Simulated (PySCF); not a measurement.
# CH₇NSSi: core binding energies at several levels of theory

Aim: compute the core binding energies of CH₇NSSi (`CS[SiH2]N`) at several levels, and see how far they spread and what each costs.

Computed with PySCF 2.14.0, with density-fitted response routines of our own, on a single molecule in the gas phase. Atoms count from 0, in the outputs and in this text.

**1. Starting geometry**

11 atoms, charge 0, multiplicity 1; geometry from: GFN2-xTB. The atoms were then displaced at random by about 0.01 Å, so the start is not that level's minimum.

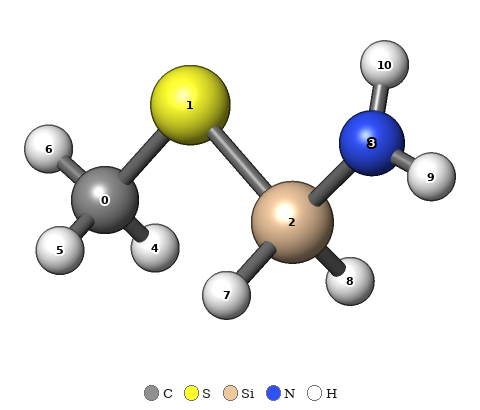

The starting geometry (carbon grey, sulfur yellow, silicon light orange, nitrogen blue, hydrogen white), atoms numbered; sticks join atoms by distance.

**2. Geometry optimisation at PBE0-D3(BJ)/def2-SVP**

The job: settings as JSON, then the geometry in Å.

```
{"job": {"xc": "PBE0", "basis": "def2-SVP", "d3": "d3bj", "grid": 1, "shake": 0.01, "kind": "geom"}, "charge": 0, "multiplicity": 1}
C     -2.104130    -0.153810     0.066150
S     -0.718130     0.922220     0.500090
Si     0.849010    -0.263670    -0.338940
N      2.317550     0.558470     0.167180
H     -2.176740    -0.252220    -1.026740
H     -2.025390    -1.091010     0.540830
H     -3.008420     0.368710     0.421650
H      0.865840    -1.581800     0.273800
H      0.613630    -0.348410    -1.752420
H      3.177100     0.270710    -0.176250
H      2.247800     1.544960     0.348880
```

Run with:

```sh
> OMP_NUM_THREADS=1 python probes_run.py task.json out
```

One launch serves the whole session: the jobs run in the order shown.

The log of the run:

```text
step   0  E = -784.13097085  max force = 0.055659
step   1  E = -784.13791173  max force = 0.008740
step   2  E = -784.13886167  max force = 0.002563
step   3  E = -784.13918475  max force = 0.003186
step   4  E = -784.13967850  max force = 0.005900
step   5  E = -784.13926899  max force = 0.012066
step   6  E = -784.14085849  max force = 0.005528
step   7  E = -784.14114906  max force = 0.002698
step   8  E = -784.14141305  max force = 0.001458
step   9  E = -784.14148637  max force = 0.001717
step  10  E = -784.14165925  max force = 0.001465
step  11  E = -784.14173721  max force = 0.001167
step  12  E = -784.14176767  max force = 0.000925
step  13  E = -784.14178283  max force = 0.000981
step  14  E = -784.14184910  max force = 0.001588
step  15  E = -784.14188287  max force = 0.001156
step  16  E = -784.14194682  max force = 0.000844
step  17  E = -784.14203041  max force = 0.000963
step  18  E = -784.14209478  max force = 0.001966
step  19  E = -784.14213922  max force = 0.000628
step  20  E = -784.14217757  max force = 0.000593
step  21  E = -784.14221198  max force = 0.001138
step  22  E = -784.14227076  max force = 0.000989
step  23  E = -784.14230821  max force = 0.001501
step  24  E = -784.14234894  max force = 0.000418
step  25  E = -784.14237924  max force = 0.000854
step  26  E = -784.14240486  max force = 0.001029
step  27  E = -784.14242256  max force = 0.000609
step  28  E = -784.14242791  max force = 0.000142
optimisation converged
```

It took 83 s on 1 thread of Arm Neoverse V2, shared host; peak memory 0.41 GiB.

The steps of the relaxation: (the energy doesn't fall at every step)

| step | energy from step 0 (eV) | largest force component (eV/Å) |
| --- | --- | --- |
| 0 | 0.0000 | 2.8621 |
| 1 | -0.1889 | 0.4494 |
| 2 | -0.2147 | 0.1318 |
| 3 | -0.2235 | 0.1638 |
| 4 | -0.2369 | 0.3034 |
| 5 | -0.2258 | 0.6205 |
| 6 | -0.2691 | 0.2843 |
| 7 | -0.2770 | 0.1387 |
| 8 | -0.2841 | 0.0750 |
| 9 | -0.2861 | 0.0883 |
| 10 | -0.2908 | 0.0753 |
| 11 | -0.2930 | 0.0600 |
| 12 | -0.2938 | 0.0476 |
| 13 | -0.2942 | 0.0504 |
| 14 | -0.2960 | 0.0817 |
| 15 | -0.2969 | 0.0594 |
| 16 | -0.2987 | 0.0434 |
| 17 | -0.3009 | 0.0495 |
| 18 | -0.3027 | 0.1011 |
| 19 | -0.3039 | 0.0323 |
| 20 | -0.3050 | 0.0305 |
| 21 | -0.3059 | 0.0585 |
| 22 | -0.3075 | 0.0509 |
| 23 | -0.3085 | 0.0772 |
| 24 | -0.3096 | 0.0215 |
| 25 | -0.3104 | 0.0439 |
| 26 | -0.3111 | 0.0529 |
| 27 | -0.3116 | 0.0313 |
| 28 | -0.3118 | 0.0073 |

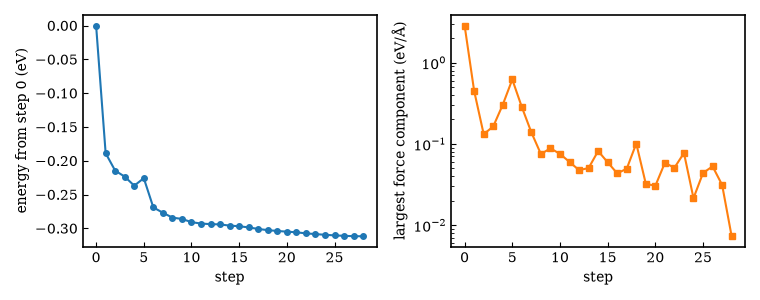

Energy and force, step by step.

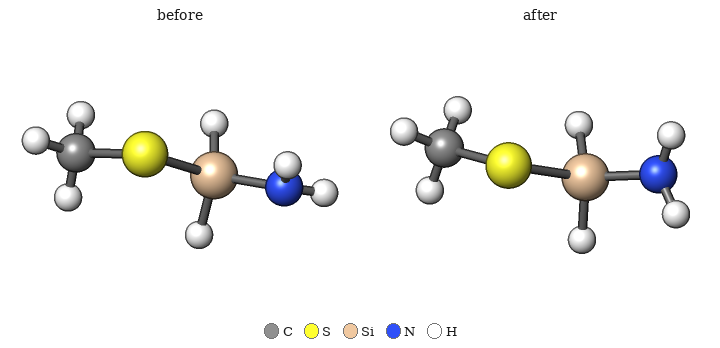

The geometry before (left) and after (right).

Close pairs (by a distance rule), those that changed most:

| bond | before (Å) | after (Å) | change (Å) |
| --- | --- | --- | --- |
| Si2–H8 | 1.435 | 1.496 | +0.061 |
| C0–H5 | 1.054 | 1.099 | +0.046 |
| N3–H9 | 0.969 | 1.014 | +0.044 |
| Si2–H7 | 1.454 | 1.494 | +0.040 |
| Si2–N3 | 1.757 | 1.721 | -0.036 |
| S1–Si2 | 2.137 | 2.153 | +0.016 |
| C0–S1 | 1.808 | 1.821 | +0.014 |
| N3–H10 | 1.006 | 1.014 | +0.009 |

The end geometry stands in the next job.

| at the end point | value |
| --- | --- |
| point group (found at 0.08 Å tolerance) | C1 |
| rotational constants (GHz, main isotopes) | 11.172, 2.311, 2.023 |
| dipole moment (D) | 0.41 |

**3. X-ray photoelectron lines: SCAN, X2C**

The job: settings as JSON, then the geometry in Å.

```
{"job": {"kind": "xps"}, "charge": 0, "multiplicity": 1}
C     -2.141212    -0.205876    -0.026211
S     -0.771343     0.718428     0.739217
Si     0.901858    -0.242613    -0.216467
N      2.354509     0.665751    -0.051785
H     -2.042710    -0.234811    -1.121648
H     -2.205440    -1.231682     0.364038
H     -3.068870     0.324230     0.228032
H      1.171209    -1.587081     0.377030
H      0.529622    -0.397565    -1.657412
H      2.908449     0.560316     0.790406
H      2.401665     1.617016    -0.400148
```

With the program's defaults for keys left out, this is: delta-SCF UKS SCAN, pcX-2 on the ionised atom, pcseg-1 elsewhere, spin-free X2C.

The log of the run:

```text
ground state, core basis on atom 0 (C), 130 functions
  cycle   1  E = -786.24120002  |g| = 5.13e-01
  cycle   2  E = -786.16597507  |g| = 7.49e-01
  cycle   3  E = -786.30294954  |g| = 7.70e-02
  cycle   4  E = -786.30440051  |g| = 3.17e-02
  cycle   5  E = -786.30465903  |g| = 9.77e-03
  cycle   6  E = -786.30468872  |g| = 2.94e-03
  cycle   7  E = -786.30469006  |g| = 9.81e-04
  cycle   8  E = -786.30469089  |g| = 3.91e-04
  E(ground) = -786.35615720 Eh
hole in C 1s of atom 0
  cycle   1  E = -775.02720977  |g| = 1.50e+00
  cycle   2  E = -772.88943598  |g| = 2.30e+00
  cycle   3  E = -775.22245815  |g| = 8.32e-01
  cycle   4  E = -775.55668407  |g| = 3.08e-01
  cycle   5  E = -775.59440966  |g| = 1.08e-01
  cycle   6  E = -775.59920631  |g| = 2.66e-02
  cycle   7  E = -775.59961896  |g| = 7.61e-03
  cycle   8  E = -775.59966083  |g| = 3.01e-03
  cycle   9  E = -775.59966825  |g| = 1.41e-03
  cycle  10  E = -775.59967185  |g| = 8.01e-04
  cycle  11  E = -775.59967123  |g| = 2.80e-04
  E(ion) = -775.65168440 Eh   <S^2> = 0.7744   hole on atom = 1.000   binding energy = 291.284 eV
ground state, core basis on atom 1 (S), 141 functions
  cycle   1  E = -786.45166703  |g| = 4.05e-01
  cycle   2  E = -786.45146033  |g| = 4.69e-02
  cycle   3  E = -786.45071360  |g| = 6.91e-02
  cycle   4  E = -786.45206168  |g| = 5.03e-03
  cycle   5  E = -786.45206438  |g| = 2.51e-03
  cycle   6  E = -786.45206631  |g| = 2.38e-04
  E(ground) = -786.48999769 Eh
hole in S 1s of atom 1
  cycle   1  E = -694.23393575  |g| = 5.08e+00
  cycle   2  E = -692.63735630  |g| = 2.57e+00
  cycle   3  E = -683.97167993  |g| = 3.43e+00
  cycle   4  E = -695.32829799  |g| = 5.22e-01
  cycle   5  E = -695.44089954  |g| = 1.46e-01
  cycle   6  E = -695.45380217  |g| = 8.54e-02
  cycle   7  E = -695.45603715  |g| = 3.78e-02
  cycle   8  E = -695.45675187  |g| = 8.89e-03
  cycle   9  E = -695.45679369  |g| = 2.40e-03
  cycle  10  E = -695.45679697  |g| = 6.40e-04
  cycle  11  E = -695.45679537  |g| = 2.41e-04
  E(ion) = -695.48572140 Eh   <S^2> = 0.7515   hole on atom = 1.000   binding energy = 2476.352 eV
hole in S 2p of atom 1
  cycle   1  E = -779.79323756  |g| = 1.53e+00
  cycle   2  E = -779.55725192  |g| = 1.38e+00
  cycle   3  E = -780.14288366  |g| = 4.28e-01
  cycle   4  E = -780.22589734  |g| = 1.82e-01
  cycle   5  E = -780.23844483  |g| = 6.97e-02
  cycle   6  E = -780.24088295  |g| = 1.68e-02
  cycle   7  E = -780.24100002  |g| = 9.08e-03
  cycle   8  E = -780.24104346  |g| = 1.55e-03
  cycle   9  E = -780.24104495  |g| = 1.05e-03
  cycle  10  E = -780.24104702  |g| = 3.79e-04
  E(ion) = -780.28561965 Eh   <S^2> = 0.7532   hole on atom = 1.001   binding energy = 168.830 eV
  2p3/2 = 168.576 eV   2p1/2 = 169.823 eV
ground state, core basis on atom 2 (Si), 141 functions
  cycle   1  E = -786.40418206  |g| = 2.89e-01
  cycle   2  E = -786.40409662  |g| = 5.10e-02
  cycle   3  E = -786.40376126  |g| = 5.38e-02
  cycle   4  E = -786.40450304  |g| = 1.23e-02
  cycle   5  E = -786.40454332  |g| = 1.28e-03
  cycle   6  E = -786.40454457  |g| = 2.59e-04
  E(ground) = -786.41416819 Eh
hole in Si 1s of atom 2
  cycle   1  E = -717.45929657  |g| = 4.35e+00
  cycle   2  E = -717.18378537  |g| = 2.30e+00
  cycle   3  E = -717.79778253  |g| = 1.02e+00
  cycle   4  E = -718.43216693  |g| = 3.63e-01
  cycle   5  E = -718.51186288  |g| = 9.43e-02
  cycle   6  E = -718.51665603  |g| = 3.52e-02
  cycle   7  E = -718.51738910  |g| = 1.48e-02
  cycle   8  E = -718.51749565  |g| = 5.69e-03
  cycle   9  E = -718.51751249  |g| = 1.53e-03
  cycle  10  E = -718.51751302  |g| = 5.21e-04
  cycle  11  E = -718.51751368  |g| = 3.29e-04
  E(ion) = -718.53607991 Eh   <S^2> = 0.7524   hole on atom = 1.000   binding energy = 1847.057 eV
hole in Si 2p of atom 2
  cycle   1  E = -782.12226079  |g| = 1.24e+00
  cycle   2  E = -781.72697761  |g| = 1.30e+00
  cycle   3  E = -782.32429987  |g| = 4.23e-01
  cycle   4  E = -782.43948897  |g| = 1.15e-01
  cycle   5  E = -782.44707778  |g| = 3.97e-02
  cycle   6  E = -782.44800222  |g| = 1.34e-02
  cycle   7  E = -782.44809138  |g| = 5.94e-03
  cycle   8  E = -782.44810693  |g| = 1.39e-03
  cycle   9  E = -782.44810701  |g| = 5.39e-04
  cycle  10  E = -782.44810788  |g| = 2.60e-04
  E(ion) = -782.46962297 Eh   <S^2> = 0.7521   hole on atom = 1.003   binding energy = 107.337 eV
  2p3/2 = 107.146 eV   2p1/2 = 107.770 eV
ground state, core basis on atom 3 (N), 130 functions
  cycle   1  E = -786.31912983  |g| = 7.66e-02
  cycle   2  E = -786.31902303  |g| = 3.48e-02
  cycle   3  E = -786.31901251  |g| = 3.64e-02
  cycle   4  E = -786.31930133  |g| = 4.41e-03
  cycle   5  E = -786.31930468  |g| = 9.08e-04
  cycle   6  E = -786.31930645  |g| = 1.56e-04
  E(ground) = -786.36929624 Eh
hole in N 1s of atom 3
  cycle   1  E = -770.74147582  |g| = 1.86e+00
  cycle   2  E = -768.72101813  |g| = 2.36e+00
  cycle   3  E = -771.14476615  |g| = 6.98e-01
  cycle   4  E = -771.38326127  |g| = 2.99e-01
  cycle   5  E = -771.43406777  |g| = 1.15e-01
  cycle   6  E = -771.44119085  |g| = 2.75e-02
  cycle   7  E = -771.44174748  |g| = 8.19e-03
  cycle   8  E = -771.44179044  |g| = 1.85e-03
  cycle   9  E = -771.44179227  |g| = 1.25e-03
  cycle  10  E = -771.44179341  |g| = 4.25e-04
  E(ion) = -771.49091542 Eh   <S^2> = 0.7642   hole on atom = 1.000   binding energy = 404.861 eV
```

Run time: 24 s. Hardware: 1 thread of Arm Neoverse V2, shared host; peak memory 0.45 GiB.

Binding energies by hole, beside the orbital energy of the ground state; the difference holds orbital relaxation and, for a density functional, its self-interaction error:

| hole | stands for | environment | ΔSCF (eV; 2p as the shell's mean) | −ε (eV) | ⟨S²⟩ |
| --- | --- | --- | --- | --- | --- |
| C1s on C0 | C0 | methyl carbon bonded to S | 291.28 | 274.5 | 0.774 |
| S1s on S1 | S1 | sulfur bonded to C, Si | 2476.35 | 2414.4 | 0.751 |
| S2p on S1 | S1 | sulfur bonded to C, Si | 168.99 | 157.5 | 0.753 |
| Si1s on Si2 | Si2 | silicon bonded to N, S, 2 H | 1847.06 | 1793.9 | 0.752 |
| Si2p on Si2 | Si2 | silicon bonded to N, S, 2 H | 107.35 | 96.6 | 0.752 |
| N1s on N3 | N3 | nitrogen bonded to Si, 2 H | 404.86 | 385.7 | 0.764 |

With the spin-orbit splitting: S1 2p3/2 168.58, 2p1/2 169.82 eV; Si2 2p3/2 107.15, 2p1/2 107.77 eV. The table gives each 2p level as the mean over the whole 2p shell (two parts 2p3/2, one part 2p1/2), which differs a little from the single hole in the log.

**4. X-ray photoelectron lines: B3LYP, X2C**

The job, as its differences from that of step 3:

```diff
@@ -1,2 +1,2 @@
-{"job": {"kind": "xps"}, "charge": 0, "multiplicity": 1}
+{"job": {"kind": "xps", "xc": "B3LYP"}, "charge": 0, "multiplicity": 1}
 C     -2.141212    -0.205876    -0.026211
```

Method: delta-SCF UKS B3LYP, pcX-2 on the ionised atom, pcseg-1 elsewhere, spin-free X2C.

The log of the run:

```text
ground state, core basis on atom 0 (C), 130 functions
  cycle   1  E = -786.33716144  |g| = 4.41e-01
  cycle   2  E = -786.30002427  |g| = 5.99e-01
  cycle   3  E = -786.38353957  |g| = 6.16e-02
  cycle   4  E = -786.38438410  |g| = 2.36e-02
  cycle   5  E = -786.38454037  |g| = 5.41e-03
  cycle   6  E = -786.38455002  |g| = 1.55e-03
  cycle   7  E = -786.38454910  |g| = 4.03e-04
  E(ground) = -786.38472102 Eh
hole in C 1s of atom 0
  cycle   1  E = -775.11414109  |g| = 1.51e+00
  cycle   2  E = -773.82655252  |g| = 2.11e+00
  cycle   3  E = -775.51668060  |g| = 5.64e-01
  cycle   4  E = -775.62548572  |g| = 3.39e-01
  cycle   5  E = -775.67595831  |g| = 7.41e-02
  cycle   6  E = -775.67842395  |g| = 1.60e-02
  cycle   7  E = -775.67857893  |g| = 3.48e-03
  cycle   8  E = -775.67858970  |g| = 1.26e-03
  cycle   9  E = -775.67859130  |g| = 5.28e-04
  cycle  10  E = -775.67859119  |g| = 2.27e-04
  E(ion) = -775.67871282 Eh   <S^2> = 0.7623   hole on atom = 1.000   binding energy = 291.325 eV
ground state, core basis on atom 1 (S), 141 functions
  cycle   1  E = -786.51949581  |g| = 2.23e-01
  cycle   2  E = -786.51960975  |g| = 3.67e-02
  cycle   3  E = -786.51963462  |g| = 2.25e-02
  cycle   4  E = -786.51971567  |g| = 5.51e-03
  cycle   5  E = -786.51972198  |g| = 1.31e-03
  cycle   6  E = -786.51972379  |g| = 1.32e-04
  E(ground) = -786.52005268 Eh
hole in S 1s of atom 1
  cycle   1  E = -694.38304573  |g| = 5.14e+00
  cycle   2  E = -694.69121203  |g| = 2.20e+00
  cycle   3  E = -695.21329838  |g| = 8.84e-01
  cycle   4  E = -695.54019681  |g| = 3.26e-01
  cycle   5  E = -695.58548672  |g| = 1.34e-01
  cycle   6  E = -695.59321781  |g| = 2.10e-02
  cycle   7  E = -695.59337179  |g| = 1.22e-02
  cycle   8  E = -695.59344822  |g| = 1.08e-03
  cycle   9  E = -695.59344922  |g| = 3.52e-04
  E(ion) = -695.59375337 Eh   <S^2> = 0.7515   hole on atom = 1.000   binding energy = 2474.231 eV
hole in S 2p of atom 1
  cycle   1  E = -779.88890942  |g| = 1.52e+00
  cycle   2  E = -779.81955396  |g| = 1.26e+00
  cycle   3  E = -780.28522093  |g| = 2.74e-01
  cycle   4  E = -780.31527055  |g| = 1.45e-01
  cycle   5  E = -780.32397523  |g| = 4.07e-02
  cycle   6  E = -780.32477327  |g| = 8.52e-03
  cycle   7  E = -780.32481126  |g| = 1.07e-03
  cycle   8  E = -780.32481208  |g| = 3.74e-04
  E(ion) = -780.32510329 Eh   <S^2> = 0.7519   hole on atom = 1.001   binding energy = 168.573 eV
  2p3/2 = 168.271 eV   2p1/2 = 169.501 eV
ground state, core basis on atom 2 (Si), 141 functions
  cycle   1  E = -786.45649658  |g| = 1.67e-01
  cycle   2  E = -786.45659718  |g| = 4.20e-02
  cycle   3  E = -786.45665614  |g| = 2.61e-02
  cycle   4  E = -786.45678949  |g| = 7.00e-03
  cycle   5  E = -786.45680525  |g| = 8.80e-04
  cycle   6  E = -786.45680468  |g| = 1.46e-04
  E(ground) = -786.45677819 Eh
hole in Si 1s of atom 2
  cycle   1  E = -717.54964228  |g| = 4.39e+00
  cycle   2  E = -717.61603539  |g| = 2.15e+00
  cycle   3  E = -718.20249687  |g| = 8.25e-01
  cycle   4  E = -718.56867818  |g| = 3.07e-01
  cycle   5  E = -718.62569575  |g| = 6.37e-02
  cycle   6  E = -718.62769834  |g| = 2.05e-02
  cycle   7  E = -718.62788718  |g| = 7.02e-03
  cycle   8  E = -718.62790974  |g| = 1.85e-03
  cycle   9  E = -718.62791304  |g| = 3.31e-04
  E(ion) = -718.62787998 Eh   <S^2> = 0.7518   hole on atom = 1.000   binding energy = 1845.718 eV
hole in Si 2p of atom 2
  cycle   1  E = -782.18092578  |g| = 1.23e+00
  cycle   2  E = -782.00641725  |g| = 1.15e+00
  cycle   3  E = -782.45209141  |g| = 3.03e-01
  cycle   4  E = -782.50822174  |g| = 8.07e-02
  cycle   5  E = -782.51178653  |g| = 2.60e-02
  cycle   6  E = -782.51213843  |g| = 5.71e-03
  cycle   7  E = -782.51215328  |g| = 1.96e-03
  cycle   8  E = -782.51215586  |g| = 5.13e-04
  cycle   9  E = -782.51215639  |g| = 1.51e-04
  E(ion) = -782.51210853 Eh   <S^2> = 0.7526   hole on atom = 1.002   binding energy = 107.340 eV
  2p3/2 = 107.111 eV   2p1/2 = 107.731 eV
ground state, core basis on atom 3 (N), 130 functions
  cycle   1  E = -786.39811046  |g| = 5.40e-02
  cycle   2  E = -786.39809537  |g| = 2.00e-02
  cycle   3  E = -786.39809807  |g| = 2.06e-02
  cycle   4  E = -786.39819426  |g| = 2.70e-03
  cycle   5  E = -786.39819561  |g| = 3.17e-04
  E(ground) = -786.39853827 Eh
hole in N 1s of atom 3
  cycle   1  E = -770.83078441  |g| = 1.87e+00
  cycle   2  E = -769.88539361  |g| = 2.15e+00
  cycle   3  E = -771.42399991  |g| = 4.22e-01
  cycle   4  E = -771.48916889  |g| = 2.24e-01
  cycle   5  E = -771.52151498  |g| = 5.21e-02
  cycle   6  E = -771.52291656  |g| = 1.12e-02
  cycle   7  E = -771.52299835  |g| = 4.10e-03
  cycle   8  E = -771.52300969  |g| = 1.77e-03
  cycle   9  E = -771.52301028  |g| = 5.97e-04
  cycle  10  E = -771.52301107  |g| = 1.14e-04
  E(ion) = -771.52324908 Eh   <S^2> = 0.7583   hole on atom = 1.000   binding energy = 404.777 eV
```

Wall time 27 s (1 thread of Arm Neoverse V2, shared host); peak memory 0.54 GiB.

The holes in one table. −ε is the ground-state orbital energy:

| hole | stands for | environment | ΔSCF (eV; 2p as the shell's mean) | −ε (eV) | ⟨S²⟩ |
| --- | --- | --- | --- | --- | --- |
| C1s on C0 | C0 | methyl carbon bonded to S | 291.33 | 277.8 | 0.762 |
| S1s on S1 | S1 | sulfur bonded to C, Si | 2474.23 | 2424.6 | 0.752 |
| S2p on S1 | S1 | sulfur bonded to C, Si | 168.68 | 159.8 | 0.752 |
| Si1s on Si2 | Si2 | silicon bonded to N, S, 2 H | 1845.72 | 1803.4 | 0.752 |
| Si2p on Si2 | Si2 | silicon bonded to N, S, 2 H | 107.32 | 99.2 | 0.753 |
| N1s on N3 | N3 | nitrogen bonded to Si, 2 H | 404.78 | 389.5 | 0.758 |

With the spin-orbit splitting: S1 2p3/2 168.27, 2p1/2 169.50 eV; Si2 2p3/2 107.11, 2p1/2 107.73 eV. The table gives each 2p level as the mean over the whole 2p shell (two parts 2p3/2, one part 2p1/2), which differs a little from the single hole in the log.

(Part 1 of 4 ends here.)
